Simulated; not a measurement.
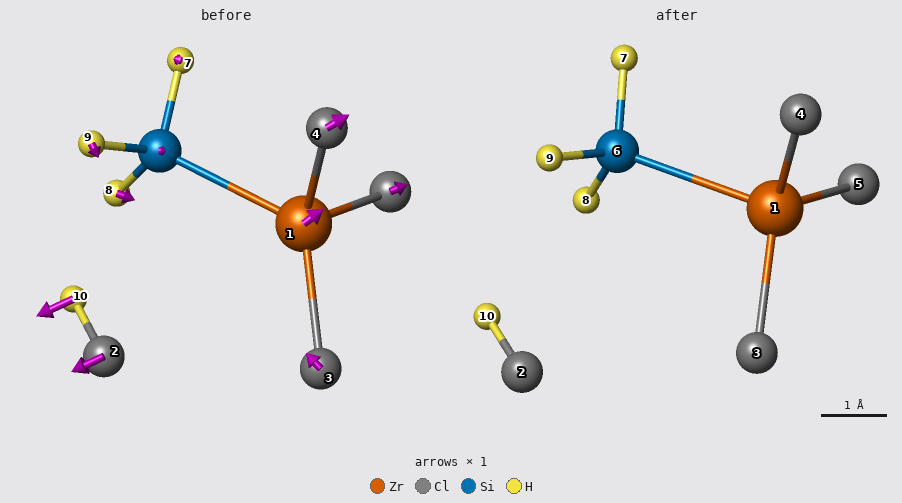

The structure of ZrSiH$_{4}$Cl$_{4}$ before (left) and after (right) a relaxation, at one scale. The purple arrows give the displacements, at their true length.

Style: ball-and-stick. Shown at a tilt.

The run was meant to prepare an end point of a later path (reaction) calculation, from a guessed geometry; whether the relaxed structure still is that end point isn't judged here.

These are results of RKS B3LYP-D4/def2-SVP, not measurements.

The input:
```yaml
crystal:
  periodic: [false, false, false]
  atoms:
    - { symbol: Zr, position_ang: [-0.471817, -0.064359, -0.601502] }
    - { symbol: Cl, position_ang: [-0.068892, 0.431991, 3.065259] }
    - { symbol: Cl, position_ang: [1.755689, 0.130913, 0.133824] }
    - { symbol: Cl, position_ang: [-1.101333, 1.697845, -1.987933] }
    - { symbol: Cl, position_ang: [-0.843013, -2.131251, -1.607349] }
    - { symbol: Si, position_ang: [-2.63233, 0.00075, 0.91875] }
    - { symbol: H, position_ang: [-3.821701, -0.299423, 0.053672] }
    - { symbol: H, position_ang: [-2.681063, -0.995335, 2.045498] }
    - { symbol: H, position_ang: [-2.879175, 1.339028, 1.546631] }
    - { symbol: H, position_ang: [-1.280864, -0.110159, 3.21125] }
basis:
  gaussian: { orbitals: def2-SVP }
hamiltonian:
  xc: b3lyp
  dispersion: d4
relax:
  f_tol: 0.03
  max_steps: 50
```

Command:
```bash
dft run input.yaml --threads 4 --pin off --max-ram 5120MiB --backend cpu --events-out ev --progress --plain --runs-dir out
```

Summarise the run.

Over 10 accepted moves (11 points after the start) the energy falls by 0.169 eV. The largest force component goes from 1 to 0.018 eV/Å. The line search rejected the trial step at point 2 of the run, counted from 0. The forces were under the threshold at step 8 (counted from 0), but the run went on from there. H10 moves most after the best rigid fit: 0.64 Å. By element the largest moves are H 0.64 Å, Cl 0.58 Å, Zr 0.40 Å, Si 0.11 Å. Among the contacts that change: Zr1–Si6 2.643 → 2.736 Å, Cl2–H10 1.336 → 1.291 Å, Zr1–Cl3 2.354 → 2.332 Å, Zr1–Cl4 2.329 → 2.335 Å. Among the angles between lasting bonds that change: Cl3–Zr1–Si6 126.3° → 106.4°, Cl4–Zr1–Si6 95.9° → 100.8°, Zr1–Si6–H8 116.2° → 111.8°.

Time and hardware: the B3LYP-D4/def2-SVP relaxation behind this (10 atoms in its input) took 54 s of wall time on 4 threads of Arm Neoverse V1, with a peak memory of 0.45 GiB. The host was shared, so the time is rough. The program was a development build.
